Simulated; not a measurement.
## Al(100) / 3 layers Pd(100) / Al(100): resistance against film thickness

How does the resistance across the layers grow with the film in Al(100) / 3 layers Pd(100) / Al(100)?

Method: plane-wave DFT, PBE, PAW files; ballistic transport by layer matching (Landauer), zero bias.

## 1. The starting structure

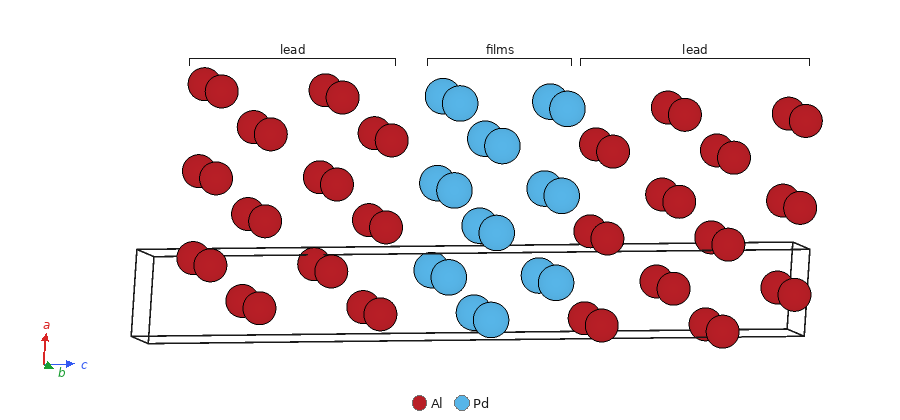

Start, viewed from the side, with the c axis across the page; aluminium red, palladium blue. 3×2×1 cells are drawn.

The cell holds 11 atoms: 8 Al and 3 Pd. Its edges and angles: a = 2.862 Å, b = 2.862 Å, c = 21.674 Å, α = 86.2°, β = 86.2°, γ = 90.0°. It derives from Al and Pd. Regions: lead, 8 atoms (8 Al); films, 3 atoms (3 Pd). The structure is stacked along c, and the current runs across the ab planes.

## 2. With 3 layers

The film is laid into the lead at the lead's in-plane lattice, and the cell closes on the lead's own image. The mesh across the current, 26×26, is finer than the density's, because channels open and close sharply across the zone. Energies from -1 to 1 eV in steps of 0.036 eV cover the slope of the Fermi function at 300 K, so the program can form a conductance.

Input file input.yaml:

```yaml
crystal:
  lattice:
    - [2.862347037, 0.0, 0.0]
    - [0.0, 2.862347037, 0.0]
    - [1.4311735185, 1.4311735185, 21.579519205]
  atoms:
    - { symbol: Al, position: [0.9765520147, 0.9765520147, 0.0468959707] }
    - { symbol: Al, position: [0.429656044, 0.429656044, 0.1406879121] }
    - { symbol: Al, position: [0.8827600733, 0.8827600733, 0.2344798534] }
    - { symbol: Al, position: [0.3358641026, 0.3358641026, 0.3282717948] }
    - { symbol: Pd, position: [0.7916107448, 0.7916107448, 0.4167785103] }
    - { symbol: Pd, position: [0.25, 0.25, 0.5] }
    - { symbol: Pd, position: [0.7083892552, 0.7083892552, 0.5832214897] }
    - { symbol: Al, position: [0.1641358974, 0.1641358974, 0.6717282052] }
    - { symbol: Al, position: [0.6172399267, 0.6172399267, 0.7655201466] }
    - { symbol: Al, position: [0.070343956, 0.070343956, 0.8593120879] }
    - { symbol: Al, position: [0.5234479853, 0.5234479853, 0.9531040293] }
kpoints:
  mp_grid: { grid: [13, 13, 2] }
hamiltonian:
  xc: pbe
scf:
  occupations: { method: fermi_dirac, width: 0.1 }
output:
  transmission: { leads: [[0, 1]], kmesh: [26, 26], e_range: [-1.0, 1.0], de: 0.036 }
  write_potential: true
  write_density: true
  volumetric_format: npy
  elf: true
```

Command:

```sh
$ dft run input.yaml --threads 4 --pin off --max-ram 8192MiB --backend cpu --events-out ev --progress --plain --runs-dir out
```

Numbers of over 12 decimals in the logs are rounded to 6 here.

Log:

```text
Warning: crystal.symmetry: narrowed to the stabiliser of the k-point mesh — unitary ops 16 → 4; excluded 12 operations that carry a point of the 13×13×2 mesh (shift [0, 0, 0]) off the mesh (the run samples exactly the mesh kpoints.mp_grid names, as under crystal.symmetry.detect: false, and its converged state has the mesh's symmetry, not the crystal's; ε∞, the Born charges and the force constants of a linear response (`dielectric:` by the response, `phonons.method: dfpt`) are averaged over those of the crystal's operations that the state keeps within a tolerance, where `mesh_tensors`, `unaveraged_element` or `gamma_mean_max_change_ev_ang2` stands beside them; [rest of the remark cut]
Engine: dft, x86_64-unknown-linux-gnu
Pseudopotentials: kind: paw
Pseudopotential: Al, paw, valence charge 3, recommended cutoff 420 eV (normal), Al.paw
Pseudopotential: Pd, paw, valence charge 18, recommended cutoff 420 eV (normal), Pd.paw
Functional definition: PBE
  parameter kappa = 0.804
  parameter beta = 0.066725
  exchange = pbe_x(kappa = kappa, mu = beta*pi^2/3)
  correlation = pbe_c(beta = beta)
Crystal: 11 atoms, lattice volume = 176.802 Å³
Basis set: ecut = 420 eV, 3461 PW (Γ)
Bands: 50, of which v1, the nominal top of the filled ones, is band 39 counted from 1 (38 counted from 0)
Symmetry: 4 space group operations
k-points: 98 of 338
Non-local potential: Al, projectors of the file, l = 0: 2, l = 1: 2, l = 2: 1
Non-local potential: Pd, projectors of the file, l = 0: 2, l = 1: 2, l = 2: 2, l = 3: 1
PAW form: soft (Blöchl's): semilocal exchange-correlation on the pseudo side does not see the compensation charge
PAW one-centre angular grid: Al, 110 points (default); XC on 64 Gauss nodes
PAW one-centre angular grid: Pd, 590 points (default); XC on 64 Gauss nodes
Initial density: superposition of atomic densities (neutral atoms: chi_scale 0, normalization atom), corrected by the library's trained network
Initial wavefunctions: pseudopotential atomic-orbital guess
Functional: x = pbe(κ = 0.804, μ = 0.219515), c = pbe(β = 0.066725)
SCF iter   1: F=—  HF=-25220.364683 eV  |F-HF|=—  |Δ(HF+E_count)|=         —  Δρ=3.22e-3  dr2=4.95e-2  ethr=1.77e-3  ⟨swp⟩=7.4  Hψ=20961  notcnv=0  defer=22
preconditioner: auto → Kerker (q_TF=auto, 2.380 Å⁻¹)  [metal: Δε(μ)=0.038 eV  Ē_g=6.170 eV  σ=0.100 eV  W_gap=0.10  n_scr=40 (ndim 8)  ℏωp=20.5 eV  f_vac=0.000  D(μ)=5.02/eV (n_scr^D=30)]
SCF iter   2: F=—  HF=-25220.364218 eV  |F-HF|=—  |Δ(HF+E_count)|=   4.66e-4  Δρ=1.38e-3  dr2=2.43e-2  ethr=6.34e-5  ⟨swp⟩=1.0  Hψ=5685  notcnv=0  defer=27
SCF iter   3: F=—  HF=-25220.363630 eV  |F-HF|=—  |Δ(HF+E_count)|=   5.87e-4  Δρ=5.37e-4  dr2=6.98e-3  ethr=3.12e-5  ⟨swp⟩=1.0  Hψ=4808  notcnv=0  defer=27
SCF iter   4: F=—  HF=-25220.363340 eV  |F-HF|=—  |Δ(HF+E_count)|=   2.91e-4  Δρ=1.40e-4  dr2=4.78e-4  ethr=8.95e-6  ⟨swp⟩=1.0  Hψ=4808  notcnv=0  defer=27
SCF iter   5: F=—  HF=-25220.363330 eV  |F-HF|=—  |Δ(HF+E_count)|=   1.00e-5  Δρ=5.36e-5  dr2=3.65e-5  ethr=6.13e-7  ⟨swp⟩=1.0  Hψ=4811  notcnv=0  defer=27
SCF iter   6: F=—  HF=-25220.363328 eV  |F-HF|=—  |Δ(HF+E_count)|=   1.60e-6  Δρ=2.41e-5  dr2=6.41e-6  ethr=4.67e-8  ⟨swp⟩=1.0  Hψ=4825  notcnv=0  defer=27
SCF iter   7: F=—  HF=-25220.363328 eV  |F-HF|=—  |Δ(HF+E_count)|=   1.70e-7  Δρ=6.44e-6  dr2=5.34e-7  ethr=8.21e-9  ⟨swp⟩=1.0  Hψ=4811  notcnv=0  defer=27
SCF iter   8: F=-25220.363328 eV  HF=-25220.363328 eV  |F-HF|=3.38e-8  |Δ(HF+E_count)|=   1.53e-8  Δρ=1.79e-6  dr2=3.49e-8  ethr=1.28e-10  ⟨swp⟩=5.7  Hψ=9708  notcnv=0
SCF 1 converged in 8 iterations: F = -25220.363328 eV  dr2 = 3.49e-8
  greatest PAW one-centre occupation: 0.999 electrons in one spin orbital (limit 2), on the Pd atom at site 5 (counted from 0), in its partial waves of l = 0
transmission: 551 of 5490 steps passed
transmission: 1099 of 5490 steps passed
[...]
transmission: 5490 of 5490 steps passed
SCF converged after 8 iterations
Free energy (F): -25220.363328 eV
Harris-Foulkes:  -25220.363328 eV  (|F-HF|=3.38e-8)
Internal energy: -25220.188827 eV  (E = F + TS)
E sigma→0 (E₀):  -25220.276077 eV
Entropy (-TS):   -0.174501 eV (-15.864 meV/atom)
Fermi energy:    10.894108 eV
--- Per-component energies (eV) ---
  E_band       = -742.115786
  E_kinetic    = 1724.698443
  E_local      = -53911.916070  (includes V_loc(G=0)·N_el)
  E_nonlocal   = 732.712341
  E_hartree    = 26299.083801
  E_xc         = -824.611312
  E_vxc        = -867.597861  (∫ρ·V_xc dr)
  E_paw        = -14989.630087  (= ΣΔE_a)
  E_vpaw       = -1018.238690  (= ΣTr[D̂ρ^β])
  E_aug_tail   = 0.000581  (compensation charges beyond the density's cutoff)
  E_ewald      = 15749.473475
  E_smearing   = -0.174501  (= −TS)
  E_closure    = -0.000000  (closes the sum)
  Σ components = -25220.363328   (vs F -25220.363328, Δ=0.00e0)
--- Band table (eV; the first three rows and the last of 98) ---
  k-point 0: bands = [... 35 lower, 10.3626, 10.3885, 10.5314, 12.4486, 13.1968, 16.0354, 16.2564, 16.5979, ... 7 higher]
  k-point 1: bands = [... 35 lower, 10.3626, 10.5314, 11.1046, 11.4370, 13.9933, 15.4371, 16.2568, 16.5958, ... 7 higher]
  k-point 2: bands = [... 35 lower, 10.4514, 10.4763, 10.6326, 12.7230, 13.3285, 14.4227, 14.7697, 15.3271, ... 7 higher]
  k-point 97: bands = [... 35 lower, 10.3672, 10.5773, 10.5930, 10.7141, 10.7547, 10.7615, 11.0417, 11.1784, ... 7 higher]
--- Transmission ---
  basis      : 69 plane waves across, 30 finite elements along
  points     : 183, standing for a mesh of 26 x 26
  filling    : by the input's occupations and mesh, since the crystals that have channels conduct as metals do. If one of these is a semiconductor, that mesh has misplaced its level
  energies   : 56 from -1.000000 to 0.980000 eV about the Fermi level, 0.036000 eV apart; the leads are filled to 0.000000 eV, and channels, transmission and decay are at 0.008000 eV
  crystal 0  : Al1, at the sites [0, 1], period 2.0240 Å, over 16.19 Å; its Hamiltonian steps by up to 27.0 meV: too much for a lead, lay more layers or, if its atoms are ordered, name the step of that order
    offset         : up to 0.0000 Å between an atom of the period and one for which it stands
    filled         : 17.0 meV under the level at which it is neutral
    channels       : 1.628698e0 a spin
    conductance    : 1.5290e15 S/m² at 300 K; may be off by some 0.0 % by where its bands' edges are placed, 5.4 % from the k-mesh, 0.1 % from the distance to neutral
    slowest decay  : 0.0268 /Å at (0.5000, 0.4615)
  junction   : crystal 0 to crystal 0, 0.70 to 20.25 Å
    transmission   : 3.790618e-1 a spin
    conductance    : 3.5072e14 S/m² at 300 K (3.4678e14 on every other point, 3.5130e14 on every other energy)
    error estimate : 0.2 % from the energy spacing and 0.0 % from band edges of the leads and from resonances (wavevectors taken as independent; lower de), 10.3 % from the k-mesh, 17.9 % from the steps of its leads' Hamiltonians or their offsets (lay more layers), 1.0 % from the distance to neutral
    resistance     : 2.1973e-3 Ω µm² beyond half of each lead's own
```

Run time: 4.8 min. Hardware: 4 threads of AMD EPYC 7R43, shared host; peak memory 0.93 GiB; 18 min of CPU time.

In the SCF lines HF is the Harris–Foulkes energy and dr2 the Hartree energy of the density residual, in eV; the loop may stop once dr2 is under the threshold and the program's other checks hold. Hψ counts applications of the Hamiltonian.

Numbers from this step:

| Property | Result |
| --- | --- |
| free energy | -25220.3633 eV |
| energy at zero smearing | -25220.2761 eV |
| Fermi energy | 10.89 eV |
| cell area | 8.193 Å² |
| step of the lead's potential | 27 meV |
| ballistic conductance of the lead | 1.53e15 S/m² |
| estimated errors of the lead's conductance | 0, 5.4, 0.1 % (band edges, k-mesh, distance from neutral) |
| lead conductance per cell | 1.617 G₀ |
| conductance of the junction | 3.51e14 S/m² |
| junction conductance per cell | 0.3709 G₀ |
| estimated errors of the junction's conductance | 0.2, 0, 10.3, 17.9, 1 % (energy step, band edges, k-mesh, leads' steps, distance from neutral) |
| area resistance that the stack adds (contact term taken off, spin by spin) | 2.197 fΩ m² |

Per spin. Table of transmission, zone mean by energy, zero at the Fermi level:

```tsv
energy (eV)	transmission, zone mean
-1.000	0.672
-0.784	0.571
-0.604	0.433
-0.388	0.361
-0.208	0.372
-0.172	0.381
0.008	0.379
0.188	0.422
0.404	0.464
0.584	0.476
0.800	0.533
```

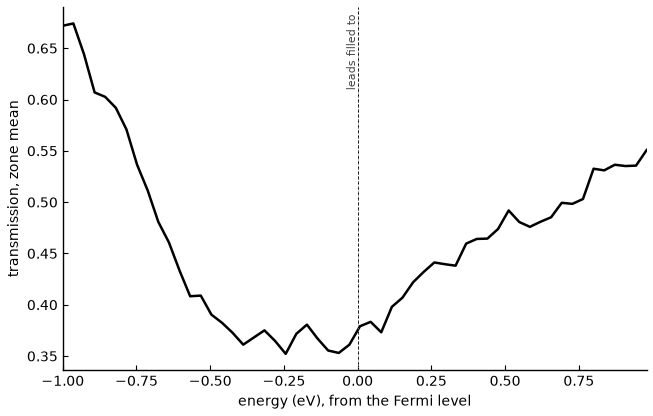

Transmission, zone mean against energy.

Per spin. Table of open channels, zone mean, lead by energy, zero at the Fermi level:

```tsv
energy (eV)	open channels, zone mean, lead
-1.000	1.54
-0.784	1.55
-0.604	1.55
-0.388	1.53
-0.208	1.61
0.008	1.63
0.188	1.66
0.404	1.77
0.584	1.77
0.800	1.80
```

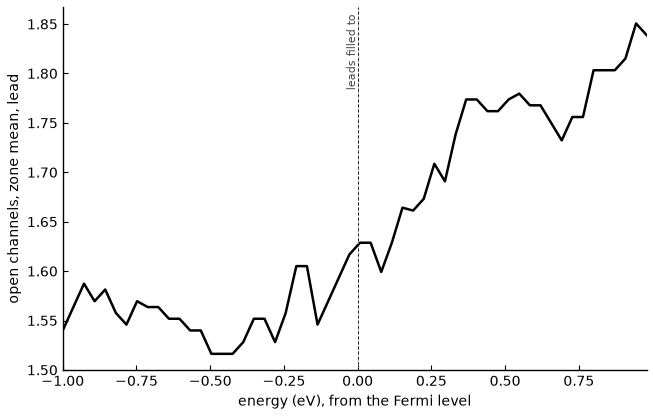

Open channels, zone mean, lead, plotted against energy.

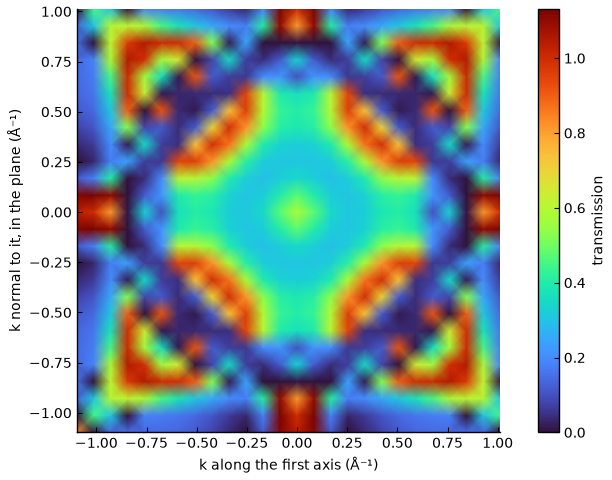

Transmission over k1 and k2. At 0.0080 eV from the Fermi level.

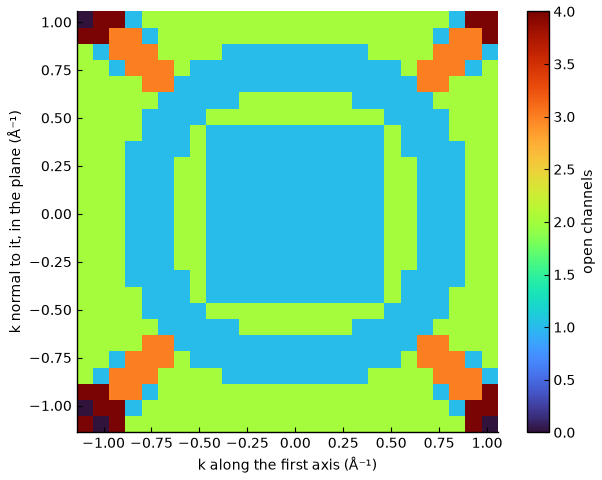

Open channels over k1 and k2. At 0.0080 eV from the Fermi level.

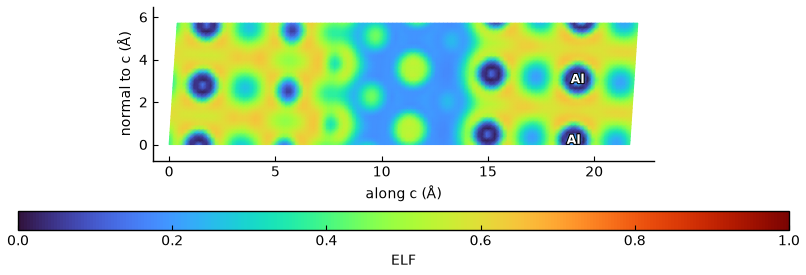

ELF in the ca plane at fractional y = 0.070, with atoms of Al within 0.2 Å of it. It is the smooth field of the valence electrons, not physical close to the nuclei.

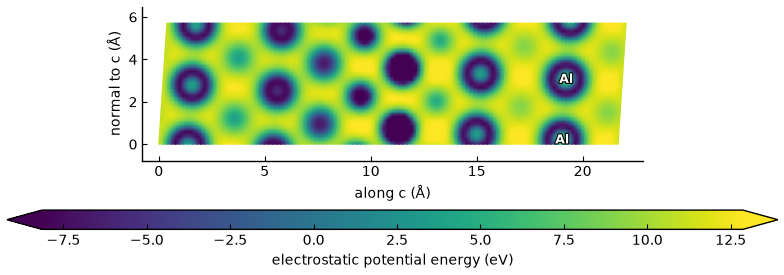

Electrostatic potential energy in the ca plane at fractional y = 0.070, with atoms of Al within 0.2 Å of it. With pseudopotentials it is smooth inside the atoms' cores, unlike the true potential.

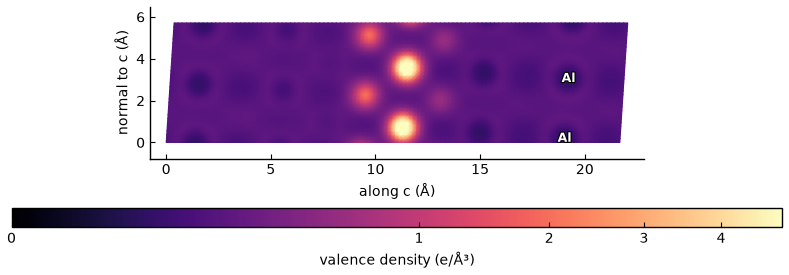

Valence density in the ca plane at fractional y = 0.070, with atoms of Al within 0.2 Å of it. It is the smooth field of the valence electrons, not physical close to the nuclei. The colour scale is stretched toward low values.

The lead's potential steps by 27 meV from period to period, which the log calls too much for a lead. The program estimates the junction's conductance to 10 % from the k-mesh, 1 % from the leads' distance from neutral and 18 % from their steps.

By hand: 1/G − 1/G_lead = 1/0.3507 − 1/1.529 = 2.20 fΩ m² with G in 10¹⁵ S/m².

## 3. With 5 layers, k-mesh 13×13×1, film layers 5

The stack now holds 5 film layers; the k-mesh follows the cell, and the energies span -0.27 to 0.27 eV.

System of this step: Al(100) / 5 layers Pd(100) / Al(100). The cell holds 13 atoms: 8 Al and 5 Pd. Its edges and angles: a = 2.862 Å, b = 2.862 Å, c = 25.253 Å, α = 86.8°, β = 86.8°, γ = 90.0°. It derives from Al and Pd. Regions: lead, 8 atoms (8 Al); films, 5 atoms (5 Pd). The structure is stacked along c, and the current runs across the ab planes.

Input file input.yaml:

```yaml
crystal:
  lattice:
    - [2.862347037, 0.0, 0.0]
    - [0.0, 2.862347037, 0.0]
    - [1.4311735185, 1.4311735185, 25.171278675]
  atoms:
    - { symbol: Al, position: [0.9798978726, 0.9798978726, 0.0402042547] }
    - { symbol: Al, position: [0.4396936179, 0.4396936179, 0.1206127642] }
    - { symbol: Al, position: [0.8994893631, 0.8994893631, 0.2010212737] }
    - { symbol: Al, position: [0.3592851084, 0.3592851084, 0.2814297832] }
    - { symbol: Pd, position: [0.8213463848, 0.8213463848, 0.3573072303] }
    - { symbol: Pd, position: [0.2856731924, 0.2856731924, 0.4286536152] }
    - { symbol: Pd, position: [0.75, 0.75, 0.5] }
    - { symbol: Pd, position: [0.2143268076, 0.2143268076, 0.5713463848] }
    - { symbol: Pd, position: [0.6786536152, 0.6786536152, 0.6426927697] }
    - { symbol: Al, position: [0.1407148916, 0.1407148916, 0.7185702168] }
    - { symbol: Al, position: [0.6005106369, 0.6005106369, 0.7989787263] }
    - { symbol: Al, position: [0.0603063821, 0.0603063821, 0.8793872358] }
    - { symbol: Al, position: [0.5201021274, 0.5201021274, 0.9597957453] }
kpoints:
  mp_grid: { grid: [13, 13, 1] }
hamiltonian:
  xc: pbe
scf:
  occupations: { method: fermi_dirac, width: 0.1 }
output:
  transmission:
    leads: [[0, 1]]
    kmesh: [26, 26]
    e_range: [-0.27, 0.27]
    de: 0.036
  write_potential: true
  write_density: true
  volumetric_format: npy
```

Log:

```text
[...]
Crystal: 13 atoms, lattice volume = 206.229 Å³
Basis set: ecut = 420 eV, 4033 PW (Γ)
Bands: 70, of which v1, the nominal top of the filled ones, is band 57 counted from 1 (56 counted from 0)
Symmetry: 4 space group operations
k-points: 49 of 169
[...]
--- Transmission ---
  basis      : 69 plane waves across, 36 finite elements along
  points     : 183, standing for a mesh of 26 x 26
[...]
filled         : 8.7 meV under the level at which it is neutral
    channels       : 1.628698e0 a spin
[...]
slowest decay  : 0.0256 /Å at (0.5000, 0.4615)
  junction   : crystal 0 to crystal 0, 0.70 to 23.85 Å
    transmission   : 3.948291e-1 a spin
[...]
resistance     : 2.0050e-3 Ω µm² beyond half of each lead's own
[key lines of the parts left out:]
SCF converged after 8 iterations
Free energy (F): -39166.024117 eV
Fermi energy:    12.185902 eV
```

Elapsed: 3.2 min, on 4 threads; peak memory 0.93 GiB; 11 min of CPU time.

Numbers from this step:

| Item | Value |
| --- | --- |
| free energy | -39166.0241 eV |
| energy at zero smearing | -39165.8641 eV |
| Fermi energy | 12.19 eV |
| step of the lead's potential | 29.3 meV |
| estimated errors of the lead's conductance | 0, 5.5, 0.1 % (band edges, k-mesh, distance from neutral) |
| lead conductance per cell | 1.618 G₀ |
| conductance of the junction | 3.76e14 S/m² |
| junction conductance per cell | 0.3977 G₀ |
| estimated errors of the junction's conductance | 0.6, 0.3, 10.1, 51.1, 0.7 % (energy step, band edges, k-mesh, leads' steps, distance from neutral) |
| area resistance that the stack adds (contact term taken off, spin by spin) | 2.005 fΩ m² |

Per spin. Transmission, zone mean against energy, zero at the Fermi level:

```tsv
energy (eV)	transmission, zone mean
-0.270	0.429
-0.234	0.400
-0.198	0.379
-0.162	0.395
-0.126	0.430
-0.090	0.459
-0.054	0.404
-0.018	0.390
0.018	0.395
0.054	0.388
0.090	0.356
0.126	0.341
0.162	0.332
0.198	0.338
0.234	0.343
0.270	0.348
```

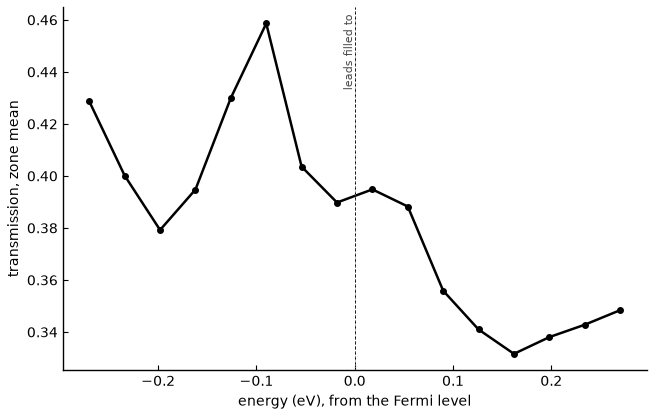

Transmission, zone mean against energy.

The conductance of the junction is 3.8e14 S/m², 7.2 % over the 3.5e14 S/m² of the last finished run, within the error estimates, leads' steps apart, of 10 and 10 %. The estimate from the leads' steps, 51 %, is larger still.

(Part 1 of 2 ends here.)

[Logs are printed without paths, hosts, clocks, repeated set-up lines and the standing remarks that a program may print on its own settings, such as how far it seeks lower states.]

[Hosts, paths, dates, database ids (printed as entryN), source tags and the programs' standing remarks are cut or masked in the printed files.]
